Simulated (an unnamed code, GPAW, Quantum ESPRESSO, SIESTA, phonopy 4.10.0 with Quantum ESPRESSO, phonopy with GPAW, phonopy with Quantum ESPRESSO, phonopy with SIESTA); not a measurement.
# CsSnH3 (Pm-3m): modes at Γ in several programs

Is this structure of CsSnH3 (Pm-3m) stable at the zone centre, and do the programs agree?

Method: DFT LDA, plane waves, GBRV ultrasoft pseudopotentials (first level), in Quantum ESPRESSO 7.5.

The structure was built from a prototype and need not be the compound's stable phase.

## Step 1: The structure

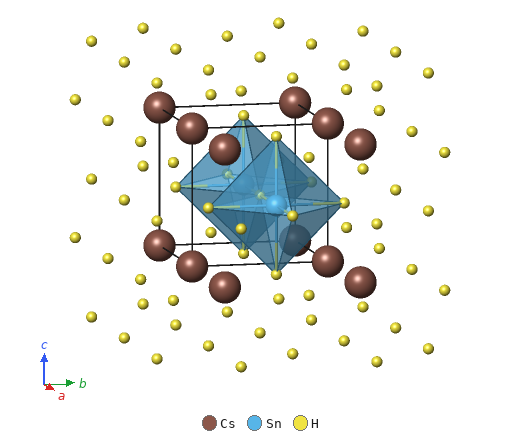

Start, viewed slightly off an axis; caesium brown, tin blue, hydrogen yellow. 2×1×1 cells are drawn. Some periodic images of atoms are drawn too.

As a file:

```cif
data_structure
_symmetry_space_group_name_H-M 'P 1'
_symmetry_Int_Tables_number 1
_cell_length_a 4.8020
_cell_length_b 4.8020
_cell_length_c 4.8020
_cell_angle_alpha 90.000
_cell_angle_beta 90.000
_cell_angle_gamma 90.000
_cell_volume 110.73
loop_
_atom_site_label
_atom_site_type_symbol
_atom_site_fract_x
_atom_site_fract_y
_atom_site_fract_z
_atom_site_occupancy
Cs1 Cs 0.00000 0.00000 0.00000 1
Sn2 Sn 0.50000 0.50000 0.50000 1
H3 H 0.50000 0.50000 0.00000 1
H4 H 0.50000 0.00000 0.50000 1
H5 H 0.00000 0.50000 0.50000 1
```

## Step 2: A probe with smearing

A cheap run with smearing and empty bands tells whether the crystal has a gap, which sets the smearing width and the k meshes later on.

This step: DFT LDA, scalar-relativistic, plane waves, PAW; PAW set soft_1 (unnamed code).

Contents of input.yaml:

```yaml
crystal:
  lattice:
    - [4.802, 0.0, 0.0]
    - [0.0, 4.802, 0.0]
    - [0.0, 0.0, 4.802]
  atoms:
    - { symbol: Cs, position: [0.0, 0.0, 0.0] }
    - { symbol: Sn, position: [0.5, 0.5, 0.5] }
    - { symbol: H, position: [0.5, 0.5, 0.0] }
    - { symbol: H, position: [0.5, 0.0, 0.5] }
    - { symbol: H, position: [0.0, 0.5, 0.5] }
kpoints:
  mp_grid: { grid: [4, 4, 4] }
hamiltonian:
  xc: lda
  pseudopotentials: { kind: paw, paw: { folder: soft_1 }, xc_functional: pbe }
scf:
  occupations: { method: gaussian, width: 0.1 }
output:
  forces: true
  stress: true
  eigenvalues: true
```

Run with:

```bash
> dft run input.yaml --threads 2 --pin off --max-ram 5120MiB --backend cpu --events-out ev --progress --plain --runs-dir out
```

Numbers of over 12 decimals in the logs are rounded to 6 here.

The program printed:

```text
Engine: dft, aarch64-unknown-linux-gnu
Pseudopotentials: kind: paw
Pseudopotential: Cs, paw, valence charge 9, recommended cutoff 420 eV (normal), soft_1/Cs.paw
Pseudopotential: Sn, paw, valence charge 14, recommended cutoff 420 eV (normal), soft_1/Sn.paw
Pseudopotential: H, paw, valence charge 1, recommended cutoff 420 eV (normal), soft_1/H.paw
Functional definition: SPW92
  exchange = slater_x
  correlation = pw_c
Crystal: 5 atoms, lattice volume = 110.730 Å³
Basis set: ecut = 420 eV, 2109 PW (Γ)
Bands: 18, of which v1, the nominal top of the filled ones, is band 13 counted from 1 (12 counted from 0)
Symmetry: 48 space group operations
Space group: Pm-3m (ITA 221), of the structure as read, at distance tolerance 4.8e-5 Å
k-points: 10 of 64
Non-local potential: Cs, projectors of the file, l = 0: 3, l = 1: 2, l = 2: 2, l = 3: 2
Non-local potential: Sn, projectors of the file, l = 0: 2, l = 1: 2, l = 2: 2, l = 3: 1
[...]
--- Forces (eV/Å), atoms counted from 1 ---
  atom   1  Cs    -0.00000000     0.00000000     0.00000000
  atom   2  Sn     0.00000000    -0.00000000    -0.00000000
  atom   3  H      0.00000000     0.00000000     0.00000000
  atom   4  H      0.00000000     0.00000000    -0.00000000
  atom   5  H      0.00000000     0.00000000     0.00000000
  max |Σ_I F_I| component: 6.89e-29 eV/Å
--- Stress (GPa, compression-positive) ---
       -4.992965      -0.000000       0.000000
       -0.000000      -4.992965       0.000000
       -0.000000       0.000000      -4.992965
  P = ⅓ Tr σ = -4.9930 GPa (-49.930 kbar)
--- Band table (eV; the first three rows and the last of 10) ---
  k-point 0: bands = [... 9 lower, -3.6960, 2.6008, 2.6008, 5.0216, 5.0216, 5.0216, 5.3654, 8.9903, ... 1 higher]
  k-point 1: bands = [... 9 lower, -3.1588, 1.3712, 2.7250, 4.6483, 4.9270, 4.9270, 7.9010, 8.0569, ... 1 higher]
  k-point 2: bands = [... 9 lower, -2.6485, 0.3167, 2.8660, 4.8238, 4.8238, 5.0711, 7.3876, 8.5257, ... 1 higher]
  k-point 9: bands = [... 9 lower, -1.9872, 0.5454, 0.5454, 0.5454, 8.6553, 8.6553, 8.6553, 10.3444, ... 1 higher]
[key lines of the parts left out:]
SCF converged after 7 iterations
Free energy (F): -11430.560568 eV
Fermi energy:    4.825400 eV
```

Run time: 1.7 s. Hardware: 2 threads of Arm Neoverse N1, shared host; peak memory 0.31 GiB; 3 s of CPU time.

Numbers from this step:

| Item | Value |
| --- | --- |
| pressure | -4.993 GPa |
| volume per atom | 22.15 Å³ |
| gap on the k-mesh | 0 eV |

No gap opens on this mesh, so smearing is kept; the start stands at -5.0 GPa.

## Step 3: The level's own cell, Quantum ESPRESSO LDA

A level has its own equilibrium cell, which is sought here; levels that aren't relaxed below take the first one's cell. Plane waves with GBRV ultrasoft potentials: the basis doesn't move with the atoms and converges with the cutoff.

This step: DFT LDA, plane waves, GBRV ultrasoft pseudopotentials (Quantum ESPRESSO 7.5).

Contents of relax.py:

```python
import os
import numpy as np
from ase.io import read, write
from ase.calculators.espresso import Espresso, EspressoProfile
from ase.constraints import FixSymmetry
from ase.optimize import BFGS
from ase.filters import FrechetCellFilter

def calculator(label):
    return Espresso(profile=EspressoProfile(command='mpirun -n 2 pw.x -nk 2', pseudo_dir=os.path.abspath('pseudo')), directory=label,
                    pseudopotentials={'Cs': 'Cs.upf', 'Sn': 'Sn.upf', 'H': 'H.upf'}, kpts=(8, 8, 8),
                    input_data=dict(ecutwfc=54.0, ecutrho=324.0, occupations='smearing', smearing='fd', degauss=0.00735, conv_thr=1e-10,
                                    mixing_beta=0.7, electron_maxstep=200, tprnfor=True, tstress=True))

atoms = read('POSCAR')
atoms.set_constraint(FixSymmetry(atoms, symprec=1e-3))
atoms.calc = calculator('relax')
opt = BFGS(FrechetCellFilter(atoms), trajectory='relax.traj')
if not opt.run(fmax=0.002, steps=80):
    raise RuntimeError('relaxation not converged')
print('cell', atoms.cell.cellpar().round(4), 'volume per atom', round(atoms.get_volume() / len(atoms), 4))
```

Contents of POSCAR:

```
Cs Sn H 
 1.0000000000000000
     4.8019999999999996    0.0000000000000000    0.0000000000000000
     0.0000000000000000    4.8019999999999996    0.0000000000000000
     0.0000000000000000    0.0000000000000000    4.8019999999999996
 Cs  Sn  H  
   1   1   3
Direct
  0.0000000000000000  0.0000000000000000  0.0000000000000000
  0.5000000000000000  0.5000000000000000  0.5000000000000000
  0.5000000000000000  0.5000000000000000  0.0000000000000000
  0.5000000000000000  0.0000000000000000  0.5000000000000000
  0.0000000000000000  0.5000000000000000  0.5000000000000000
```

Run with:

```bash
> python relax.py
```

The program printed:

```text
[clock times left out]
Step          Energy          fmax
BFGS:    0    -3065.812631        0.819626
BFGS:    1    -3065.839512        0.807730
BFGS:    2    -3066.225066        0.569564
BFGS:    3    -3066.443361        0.246583
BFGS:    4    -3066.464867        0.058303
BFGS:    5    -3066.471687        0.002920
BFGS:    6    -3066.471528        0.000928
cell [ 4.3133  4.3133  4.3133 90.     90.     90.    ] volume per atom 16.0499
```

Relaxation path:

```
step  energy less that of the first step (eV)  volume (Å³)
   1                                   0.0000       110.73
   2                                  -0.0269       109.96
   3                                  -0.4124        97.52
   4                                  -0.6307        86.49
   5                                  -0.6522        78.92
   6                                  -0.6591        80.32
   7                                  -0.6589        80.25
```

```
conventional cell, symmetrised  before  after   change
                         a (Å)   4.802  4.313  -10.2 %
                         b (Å)   4.802  4.313  -10.2 %
                         c (Å)   4.802  4.313  -10.2 %
              volume (Å³/atom)   22.15  16.05  -27.5 %
```

Final coordinates:

```cif
data_structure
_symmetry_space_group_name_H-M 'P 1'
_symmetry_Int_Tables_number 1
_cell_length_a 4.3133
_cell_length_b 4.3133
_cell_length_c 4.3133
_cell_angle_alpha 90.000
_cell_angle_beta 90.000
_cell_angle_gamma 90.000
_cell_volume 80.25
loop_
_atom_site_label
_atom_site_type_symbol
_atom_site_fract_x
_atom_site_fract_y
_atom_site_fract_z
_atom_site_occupancy
Cs1 Cs 0.00000 0.00000 0.00000 1
Sn2 Sn 0.50000 0.50000 0.50000 1
H3 H 0.50000 0.50000 0.00000 1
H4 H 0.50000 0.00000 0.50000 1
H5 H 0.00000 0.50000 0.50000 1
```

Numbers from this step:

* volume per atom: 16.05 Å³

The cutoff is raised for this step, since the stress converges more slowly than the forces and a low one would shrink the cell.

## Step 4: Forces on displaced atoms, Quantum ESPRESSO LDA (own cell)

At the zone centre all cells move alike, so single atoms of the unit cell are moved, by 0.02 Å along the few directions that symmetry leaves unlike.

Contents of forces.py:

```python
import os
import numpy as np
from ase.io import read, write
from ase.calculators.espresso import Espresso, EspressoProfile
from glob import glob

def calculator(label):
    return Espresso(profile=EspressoProfile(command='mpirun -n 2 pw.x -nk 2', pseudo_dir=os.path.abspath('pseudo')), directory=label,
                    pseudopotentials={'Cs': 'Cs.upf', 'Sn': 'Sn.upf', 'H': 'H.upf'}, kpts=(8, 8, 8),
                    input_data=dict(ecutwfc=40.0, ecutrho=240.0, occupations='smearing', smearing='fd', degauss=0.00735, conv_thr=1e-10,
                                    mixing_beta=0.7, electron_maxstep=200, tprnfor=True, tstress=False))

forces = []
for name in sorted(glob('POSCAR-*')):
    atoms = read(name, format='vasp')
    atoms.calc = calculator(name.replace('POSCAR', 'disp'))
    forces.append(atoms.get_forces())
    print(name, 'energy', round(atoms.get_potential_energy(), 6), 'eV  largest force', round(float(abs(forces[-1]).max()), 5), 'eV/A', flush=True)
np.save('forces.npy', np.array(forces))
```

Contents of POSCAR:

```
Cs Sn H 
 1.0000000000000000
     4.3133444999999986    0.0000000000000000    0.0000000000000000
     0.0000000000000000    4.3133444999999986    0.0000000000000000
     0.0000000000000000    0.0000000000000000    4.3133444999999986
 Cs  Sn  H  
   1   1   3
Direct
  0.0000000000000000  0.0000000000000000  0.0000000000000000
  0.5000000000000000  0.5000000000000000  0.5000000000000000
  0.5000000000000000  0.5000000000000000  0.0000000000000000
  0.5000000000000000  0.0000000000000000  0.5000000000000000
  0.0000000000000000  0.5000000000000000  0.5000000000000000
```

Contents of displace.py:

```python
import phonopy
from phonopy.interface.calculator import read_crystal_structure, write_supercells_with_displacements

cell, info = read_crystal_structure('POSCAR', interface_mode='vasp')
ph = phonopy.Phonopy(cell, supercell_matrix=[1, 1, 1], primitive_matrix='P')
ph.generate_displacements(distance=0.02)
write_supercells_with_displacements('vasp', ph.supercell, ph.supercells_with_displacements)
ph.save('phonopy_disp.yaml')
print(len(ph.supercells_with_displacements), 'displaced supercells of', len(ph.supercell), 'atoms')
```

Run with:

```bash
> python displace.py
> python forces.py
```

The program printed:

```text
POSCAR-001 energy -3066.345988 eV  largest force 0.04831 eV/A
POSCAR-002 energy -3066.346204 eV  largest force 0.08321 eV/A
POSCAR-003 energy -3066.346782 eV  largest force 0.08442 eV/A
```

The largest force components lie between 0.048 and 0.084 eV/Å. The forces are taken at 40 Ry, well under the cutoff of the relaxation, so they carry a larger basis error.

## Step 5: Force constants by phonopy, Quantum ESPRESSO LDA (own cell)

Forces over shifts give the constants, symmetry fills in the rest, and the drift of the forces is removed so that the acoustic modes vanish at Γ.

Contents of phonons.py:

```python
import numpy as np
import phonopy

ph = phonopy.load('phonopy_disp.yaml', produce_fc=False, is_nac=False)
f = np.load('forces.npy')
ph.forces = f - f.mean(axis=1, keepdims=True)
ph.produce_force_constants()
ph.symmetrize_force_constants()
ph.run_qpoints([[0, 0, 0]])
print('THz', np.round(ph.qpoints.frequencies[0], 3))
ph.set_irreps([0, 0, 0], degeneracy_tolerance=0.05)
ph.show_irreps()
```

Run with:

```bash
> python phonons.py
```

The program printed:

```text
THz [-38.164 -38.164 -38.164  -0.     -0.      0.      2.821   2.821   2.821
  19.248  19.248  19.248  19.261  19.261  19.261]

-------------------------------
  Irreducible representations
-------------------------------
q-point: [0. 0. 0.]
Point group: m-3m
Point group at q-point: m-3m

Original rotation matrices:

     1         2         3         4         5         6
 --------  --------  --------  --------  --------  --------
  1  0  0  -1  0  0   0 -1  0   0  1  0  -1  0  0   1  0  0
  0  1  0   0 -1  0   1  0  0  -1  0  0   0 -1  0   0  1  0
  0  0  1   0  0 -1   0  0  1   0  0 -1   0  0  1   0  0 -1

     7         8         9        10        11        12
 --------  --------  --------  --------  --------  --------
  0  1  0   0 -1  0   1  0  0  -1  0  0   0 -1  0   0  1  0
 -1  0  0   1  0  0   0 -1  0   0  1  0  -1  0  0   1  0  0
  0  0  1   0  0 -1   0  0 -1   0  0  1   0  0 -1   0  0  1

    13        14        15        16        17        18
 --------  --------  --------  --------  --------  --------
 -1  0  0   1  0  0   0  1  0   0 -1  0   0  0  1   0  0 -1
  0  1  0   0 -1  0   1  0  0  -1  0  0   1  0  0  -1  0  0
  0  0 -1   0  0  1   0  0 -1   0  0  1   0  1  0   0 -1  0

    19        20        21        22        23        24
 --------  --------  --------  --------  --------  --------
  0  0  1   0  0 -1   0  0  1   0  0 -1   0  0  1   0  0 -1
  0 -1  0   0  1  0  -1  0  0   1  0  0   0  1  0   0 -1  0
  1  0  0  -1  0  0   0 -1  0   0  1  0  -1  0  0   1  0  0

    25        26        27        28        29        30
 --------  --------  --------  --------  --------  --------
  0  0 -1   0  0  1   0  0 -1   0  0  1   0  0 -1   0  0  1
  1  0  0  -1  0  0   0 -1  0   0  1  0  -1  0  0   1  0  0
  0 -1  0   0  1  0  -1  0  0   1  0  0   0  1  0   0 -1  0

    31        32        33        34        35        36
 --------  --------  --------  --------  --------  --------
  0  0 -1   0  0  1   0  1  0   0 -1  0   1  0  0  -1  0  0
[...]
37        38        39        40        41        42
 --------  --------  --------  --------  --------  --------
[...]
43        44        45        46        47        48
 --------  --------  --------  --------  --------  --------
[...]
Transformation matrix:

 1.000  0.000  0.000
 0.000  1.000  0.000
 0.000  0.000  1.000

Rotation matrices after transformation matrix:

     E         i        C4        S4       C4^2       sgh
 --------  --------  --------  --------  --------  --------
[...]
C4        S4       C4^2       sgh       C2        sgd
 --------  --------  --------  --------  --------  --------
[...]
C4^2       sgh       C2        sgd       C3        S6
 --------  --------  --------  --------  --------  --------
[...]
C2        sgd       C3        S6        C4        S4
 --------  --------  --------  --------  --------  --------
[...]
C3        S6        C2        sgd       C3        S6
 --------  --------  --------  --------  --------  --------
[...]
C4        S4        C3        S6        C4        S4
 --------  --------  --------  --------  --------  --------
[...]
0  1  0   0 -1  0   0  0  1   0  0 -1   0  0  1   0  0 -1
  1  0  0  -1  0  0   1  0  0  -1  0  0   0 -1  0   0  1  0

    C3        S6        C2        sgd       C3        S6
 --------  --------  --------  --------  --------  --------
  0 -1  0   0  1  0  -1  0  0   1  0  0   0 -1  0   0  1  0
  0  0  1   0  0 -1   0  0  1   0  0 -1   0  0 -1   0  0  1
 -1  0  0   1  0  0   0  1  0   0 -1  0   1  0  0  -1  0  0

    C2        sgd       C3        S6        C4        S4
 --------  --------  --------  --------  --------  --------
 -1  0  0   1  0  0   0  1  0   0 -1  0   1  0  0  -1  0  0
  0  0 -1   0  0  1   0  0 -1   0  0  1   0  0 -1   0  0  1
  0 -1  0   0  1  0  -1  0  0   1  0  0   0  1  0   0 -1  0

Character table:

  1 ( -38.164): T1u
    ( 3,   0.0) ( 3, 180.0) ( 1,   0.0) ( 1, 180.0) ( 1, 180.0) ( 1,   0.0)
    ( 1,   0.0) ( 1, 180.0) ( 1, 180.0) ( 1,   0.0) ( 1, 180.0) ( 1,   0.0)
    ( 1, 180.0) ( 1,   0.0) ( 1, 180.0) ( 1,   0.0) ( 0,   0.0) ( 0,   0.0)
    ( 1, 180.0) ( 1,   0.0) ( 0,   0.0) ( 0,   0.0) ( 1,   0.0) ( 1, 180.0)
    ( 0,   0.0) ( 0,   0.0) ( 1, 180.0) ( 1,   0.0) ( 0,   0.0) ( 0,   0.0)
    ( 1,   0.0) ( 1, 180.0) ( 0,   0.0) ( 0,   0.0) ( 1,   0.0) ( 1, 180.0)
    ( 0,   0.0) ( 0,   0.0) ( 1, 180.0) ( 1,   0.0) ( 0,   0.0) ( 0,   0.0)
    ( 1, 180.0) ( 1,   0.0) ( 0,   0.0) ( 0,   0.0) ( 1,   0.0) ( 1, 180.0)

  4 (  -0.000): T1u
    ( 3,   0.0) ( 3, 180.0) ( 1,   0.0) ( 1, 180.0) ( 1, 180.0) ( 1,   0.0)
    ( 1,   0.0) ( 1, 180.0) ( 1, 180.0) ( 1,   0.0) ( 1, 180.0) ( 1,   0.0)
    ( 1, 180.0) ( 1,   0.0) ( 1, 180.0) ( 1,   0.0) ( 0,   0.0) ( 0,   0.0)
    ( 1, 180.0) ( 1,   0.0) ( 0,   0.0) ( 0,   0.0) ( 1,   0.0) ( 1, 180.0)
    ( 0,   0.0) ( 0,   0.0) ( 1, 180.0) ( 1,   0.0) ( 0,   0.0) ( 0,   0.0)
    ( 1,   0.0) ( 1, 180.0) ( 0,   0.0) ( 0,   0.0) ( 1,   0.0) ( 1, 180.0)
    ( 0,   0.0) ( 0,   0.0) ( 1, 180.0) ( 1,   0.0) ( 0,   0.0) ( 0,   0.0)
    ( 1, 180.0) ( 1,   0.0) ( 0,   0.0) ( 0,   0.0) ( 1,   0.0) ( 1, 180.0)

  7 (   2.821): T1u
[...]
10 (  19.248): Not found. Try adjusting tolerance value in IRREPS.
    ( 6,   0.0) ( 6, 180.0) ( 0,   0.0) ( 0,   0.0) ( 2, 180.0) ( 2,   0.0)
    ( 0,   0.0) ( 0,   0.0) ( 2, 180.0) ( 2,   0.0) ( 0,   0.0) ( 0,   0.0)
    ( 2, 180.0) ( 2,   0.0) ( 0,   0.0) ( 0,   0.0) ( 0,   0.0) ( 0,   0.0)
    ( 0,   0.0) ( 0,   0.0) ( 0,   0.0) ( 0,   0.0) ( 0,   0.0) ( 0,   0.0)
    ( 0,   0.0) ( 0,   0.0) ( 0,   0.0) ( 0,   0.0) ( 0,   0.0) ( 0,   0.0)
    ( 0,   0.0) ( 0,   0.0) ( 0,   0.0) ( 0,   0.0) ( 0,   0.0) ( 0,   0.0)
    ( 0,   0.0) ( 0,   0.0) ( 0,   0.0) ( 0,   0.0) ( 0,   0.0) ( 0,   0.0)
    ( 0,   0.0) ( 0,   0.0) ( 0,   0.0) ( 0,   0.0) ( 0,   0.0) ( 0,   0.0)
```

Worked out from the results:

| Quantity | Value |
| --- | --- |
| highest optical zone-centre mode (no LO-TO term) | 642.5 cm⁻¹ |
| lowest optical zone-centre mode | -1273 cm⁻¹ |

No LO-TO term; unit eigenvectors of the mass-weighted matrix. Modes at Γ, with each element's share of the kinetic energy (negative means imaginary):

```
mode  frequency (cm⁻¹)  Cs %  Sn %  H %
   1           -1273.0     0     0  100
   2           -1273.0     0     0  100
   3           -1273.0     0     0  100
   4               0.0    52    47    1
   5               0.0    52    47    1
   6               0.0    52    47    1
   7              94.1    48    52    0
   8              94.1    48    52    0
   9              94.1    48    52    0
  10             642.0     0     0  100
  11             642.0     0     0  100
  12             642.0     0     0  100
  13             642.5     0     1   99
  14             642.5     0     1   99
  15             642.5     0     1   99
```

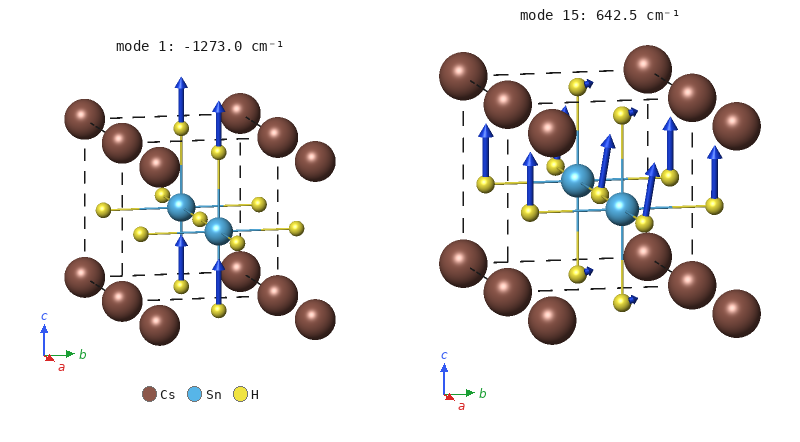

Displacement patterns of modes 1 and 15 at Γ; arrows are exaggerated. 2×1×1 cells are drawn. Some periodic images of atoms are drawn too.

The lowest optical mode at Γ is imaginary, 1273i cm⁻¹.

## Step 6: The level's own cell, GPAW LDA

A level has its own equilibrium cell, which is sought here; levels that aren't relaxed below take the first one's cell. Plane waves don't move with the atoms and converge with the cutoff; the PAW setups add fixed atomic parts.

This step: DFT LDA, scalar-relativistic, plane waves, GPAW PAW setups (GPAW 26.7.0).

Contents of relax.py:

```python
import os
import numpy as np
from ase.io import read, write
from gpaw import GPAW, PW, FermiDirac
from ase.constraints import FixSymmetry
from ase.optimize import BFGS
from ase.filters import FrechetCellFilter

def calculator(label):
    return GPAW(mode=PW(850), xc='LDA', kpts={'size': (8, 8, 8), 'gamma': True}, occupations=FermiDirac(0.1),
                convergence={'forces': 1e-4, 'density': 1e-7}, maxiter=200, txt=label + '.txt')

atoms = read('POSCAR')
atoms.set_constraint(FixSymmetry(atoms, symprec=1e-3))
atoms.calc = calculator('relax')
opt = BFGS(FrechetCellFilter(atoms), trajectory='relax.traj')
if not opt.run(fmax=0.002, steps=80):
    raise RuntimeError('relaxation not converged')
print('cell', atoms.cell.cellpar().round(4), 'volume per atom', round(atoms.get_volume() / len(atoms), 4))
```

POSCAR is that of step 4.

Run with:

```bash
> mpirun -n 2 gpaw python relax.py
```

The program printed:

```text
[clock times left out]
Step          Energy          fmax
BFGS:    0      -16.211334        0.062496
BFGS:    1      -16.211506        0.060595
BFGS:    2      -16.214252        0.000909
cell [ 4.3387  4.3387  4.3387 90.     90.     90.    ] volume per atom 16.335
cell [ 4.3387  4.3387  4.3387 90.     90.     90.    ] volume per atom 16.335
```

Relaxation path:

```
step  energy less that of the first step (eV)  volume (Å³)
   1                                   0.0000        80.25
   2                                  -0.0002        80.29
   3                                  -0.0029        81.68
```

```
conventional cell, symmetrised  before  after  change
                         a (Å)   4.313  4.339  +0.6 %
                         b (Å)   4.313  4.339  +0.6 %
                         c (Å)   4.313  4.339  +0.6 %
              volume (Å³/atom)   16.05  16.34  +1.8 %
```

The relaxed structure:

```
Cs Sn H
1.0
     4.33874    0.00000    0.00000
     0.00000    4.33874    0.00000
     0.00000    0.00000    4.33874
Cs Sn H
1 1 3
Direct
  0.00000 0.00000 0.00000
  0.50000 0.50000 0.50000
  0.50000 0.50000 0.00000
  0.50000 0.00000 0.50000
  0.00000 0.50000 0.50000
```

Worked out from the results:

```
volume per atom : 16.34 Å³
```

Its volume is 1.8 % above that of the first level. The cutoff is raised for this step, since the stress converges more slowly than the forces and a low one would shrink the cell.

(Continued in part 2 of 3.)

[Host names and launcher messages were left out of these logs when they were recorded.]

[Logs are printed without paths, hosts, clocks, repeated set-up lines and the standing remarks that a program may print on its own settings, such as how far it seeks lower states.]

[Hosts, paths, dates, database ids (printed as entryN), source tags and the programs' standing remarks are cut or masked in the printed files.]
